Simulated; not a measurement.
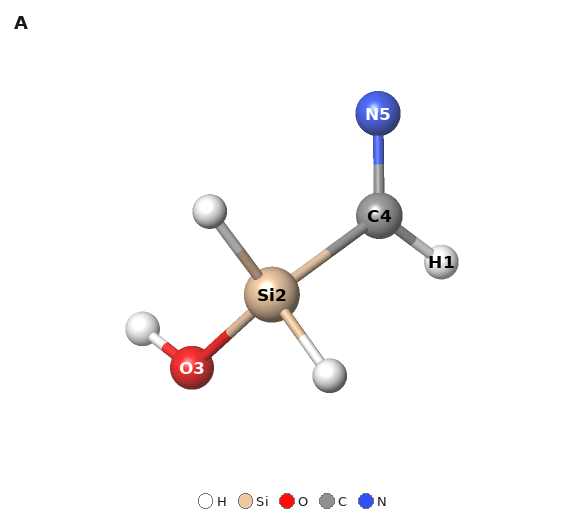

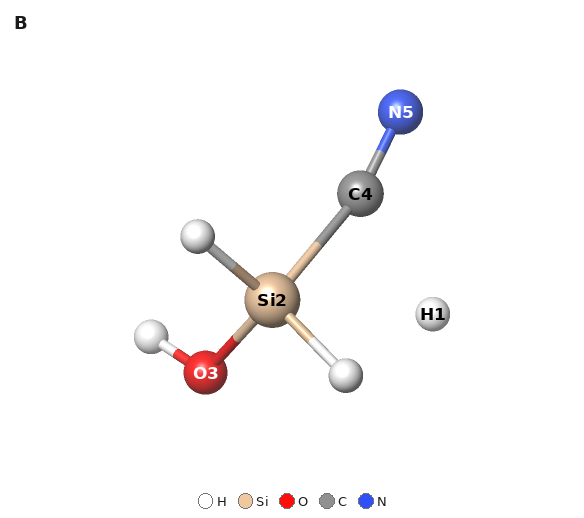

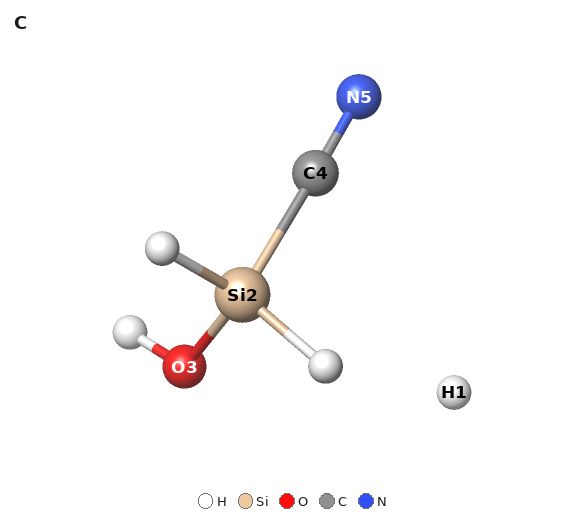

Three stationary points along one reaction path, in mixed order. Sticks follow a distance rule, so a partial bond may show as a full stick or not at all. State: neutral, doublet. Geometries: PBE0-D4/def2-TZVP; all other levels are single points on them, and energies count from the start as drawn. Program: an electronic-structure code. In CBS estimates cores are frozen, and CCSD(T) − MP2 is taken in the smaller basis.

> Which panel shows the transition state?

B.

> Which bonds form and which break from C to A?

Formed: H1–C4. At the saddle point H1···C4 is 1.90 Å.

Give the electronic barrier and the reaction energy from C to A in kJ/mol (no zero-point energy) with CCSD(T)/CBS (MP2 limit from def2-TZVPP and def2-QZVPP plus CCSD(T) − MP2); r2SCAN-D4/def2-TZVPP; B3LYP-D4/6-31G; PBE-D4/def2-TZVPP; PBE-D4/def2-SVP; SPW92 (LDA)/def2-TZVPP.

| level | barrier | reaction energy |
| --- | --- | --- |
| CCSD(T)/CBS (MP2 limit from def2-TZVPP and def2-QZVPP plus CCSD(T) − MP2) | 23.1 | −95.7 |
| r2SCAN-D4/def2-TZVPP | 1.8 | −124.7 |
| B3LYP-D4/6-31G | 13.6 | −137.6 |
| PBE-D4/def2-TZVPP | 8.7 | −114.9 |
| PBE-D4/def2-SVP | 9.4 | −116.6 |
| SPW92 (LDA)/def2-TZVPP | −10.7 | −135.5 |

Where the saddle lies below an end point, that level has no barrier at this geometry, which was found with another level.

Run times: 15 of the runs behind this (inputs of 8 atoms) took 0.8 to 4.9 s of wall time each (median 1.1 s), on 4 threads of Arm Neoverse V1. For example: PBE-D4/def2-SVP (3 runs), 0.85 s each; B3LYP-D4/6-31G (3 runs), 0.8 to 0.9 s each; PBE-D4/def2-TZVPP (3 runs), 1.9 to 2.1 s each; r2SCAN-D4/def2-TZVPP (3 runs), 4.4 to 4.9 s each. Each time covers all that its run computed. The hosts were shared, so the times are rough. The program was a development build.
